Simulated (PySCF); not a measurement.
## Excited-state calculation, with input and output: Si2H6O

- system: Si2H6O (disilanol)
- method: TDDFT HF/def2-SVPD, vertical, gas phase, core orbitals frozen in the response (PySCF 2.14.0)

The geometry comes from this level: GFN2-xTB. It belongs to a series of runs on one base structure; here: HF/def2-SVPD; 1 states; aux def2-universal-jkfit.

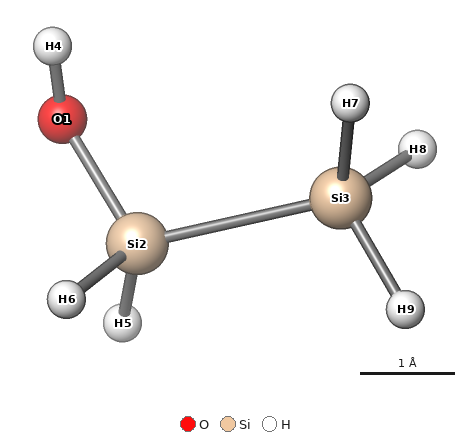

Fig. 1: The input geometry (ball-and-stick view, seen at a tilt; atoms are numbered from 1 in the order of the input).

The input:
```
{"job": {"kind": "uv", "xc": "HF", "basis": "def2-SVPD", "nstates": 1, "ntriplets": 5, "tda": false, "scf": {"aux": "def2-universal-jkfit"}}, "charge": 0, "multiplicity": 1}
O     -1.812944     0.632719    -0.551503
Si    -0.876576    -0.471275     0.202550
Si     1.363196     0.037842     0.020917
H     -1.796799     1.559387    -0.333935
H     -1.311470    -1.675565    -0.499062
H     -1.308934    -0.564392     1.606472
H      1.708917     1.358160     0.571675
H      1.859874     0.061367    -1.359303
H      2.188298    -0.932248     0.744247
```

The first line tells a small driver script what to run in PySCF; the rest is the geometry in Å.

Run on 1 CPU thread, shared host.

Launch command:
```bash
OMP_NUM_THREADS=1 python <driver script> task.json out
```

The program's output:
```
final grid: 67296 points
cycle   1  E = -655.9402900564  dE = -9.236e-02  |g| = 5.120e-01  |ddm| = 2.865e+00
cycle   2  E = -655.9941323224  dE = -5.384e-02  |g| = 2.974e-01  |ddm| = 8.898e-01
cycle   3  E = -656.0118063592  dE = -1.767e-02  |g| = 5.239e-02  |ddm| = 3.032e-01
cycle   4  E = -656.0129519249  dE = -1.146e-03  |g| = 8.936e-03  |ddm| = 1.663e-01
cycle   5  E = -656.0130061648  dE = -5.424e-05  |g| = 1.833e-03  |ddm| = 3.743e-02
cycle   6  E = -656.0130093793  dE = -3.215e-06  |g| = 4.069e-04  |ddm| = 7.632e-03
cycle   7  E = -656.0130095274  dE = -1.481e-07  |g| = 9.320e-05  |ddm| = 1.507e-03
cycle   8  E = -656.0130095345  dE = -7.104e-09  |g| = 2.317e-05  |ddm| = 4.142e-04
cycle   9  E = -656.0130095350  dE = -4.575e-10  |g| = 5.490e-06  |ddm| = 1.005e-04
converged SCF energy = -656.0130095350

Static polarisability (au): isotropic 56.244, principal 51.836 52.698 64.199

Singlet excitations
state   eV       nm        f      main configurations
  1   7.2246    171.6   0.02452   H->L 0.51, H->L+1 0.20, H->L+2 0.10

Triplet excitations (Tamm-Dancoff, eV): 6.1092 6.6373 7.8357 8.0138 8.2642
```

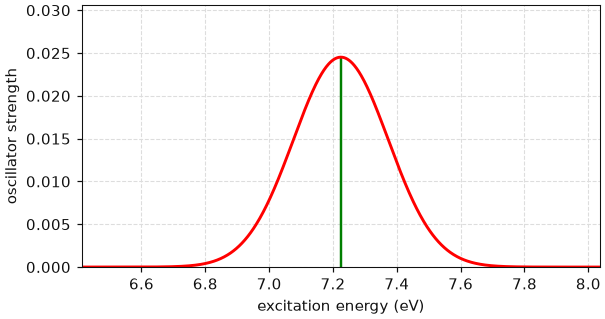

Fig. 2: Computed excitations as sticks (degenerate states added up, dark ones marked on the axis), with a Gaussian envelope of 0.35 eV full width at half maximum, scaled to the tallest. Of the 1 states the lowest lies at 7.22 eV (f = 0.025); the strongest line is at 7.22 eV, or 172 nm (f = 0.025).

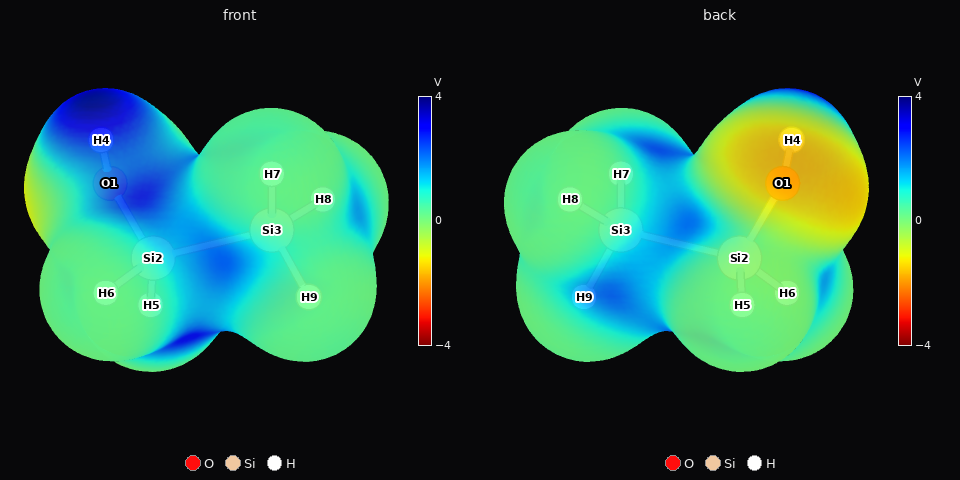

Fig. 3: The molecular electrostatic potential painted on the density surface at 0.004 e/bohr³, seen at a tilt and from behind; the colour scale runs from red (negative) to blue (positive). A positive charge is drawn to the negative regions and a negative charge to the positive ones.

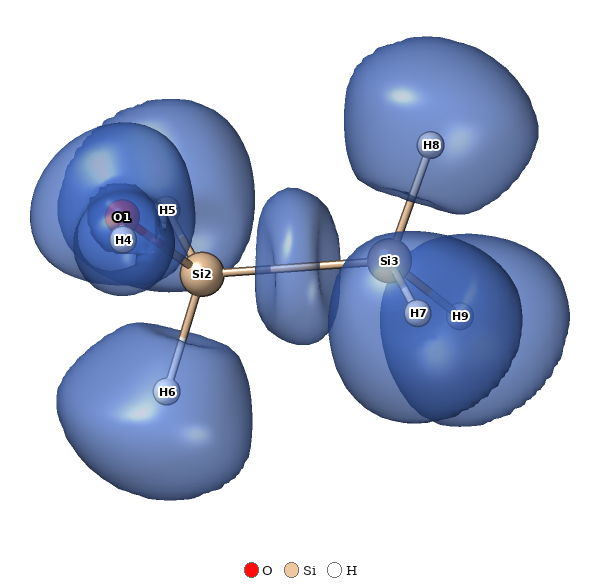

Fig. 4: Isosurface of the electron localisation function at 0.75 (blue), seen from the side. Only the valence region is drawn (cores and ρ < 0.01 e/Å³ removed). Along the contacts the grid gives the following. Si–Si (2.30 Å): the ELF peaks at about 1 between the atoms (a shared electron pair).

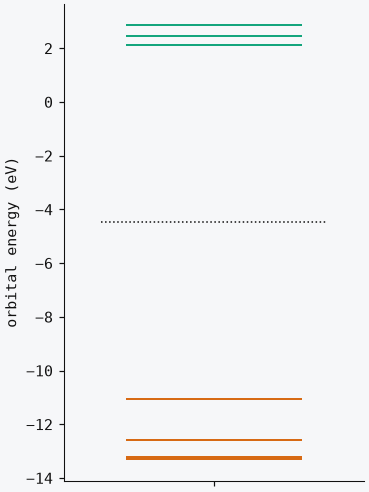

Fig. 5: Orbital energies near the frontier; the dotted line parts filled from empty levels, and levels within 0.02 eV of each other stand side by side. Highest filled −11.07 eV, lowest empty 2.11 eV, 13.18 eV apart.

Results in brief:

| quantity | value |
| --- | --- |
| outcome | converged |
| total energy | −656.013010 hartree |
| HOMO | −11.07 eV |
| LUMO | 2.11 eV |
| dipole moment | 1.28 D |
| mean polarisability | 56.24 a.u. |
| lowest singlet excitation | 7.22 eV |
| wall time | 5.7 s |
| peak memory | 0.41 GiB |

Settings chosen away from the usual ones: HF/def2-SVPD; 1 states; aux def2-universal-jkfit.

Hardware: one thread of Arm Neoverse N1. The machine was shared with other jobs.
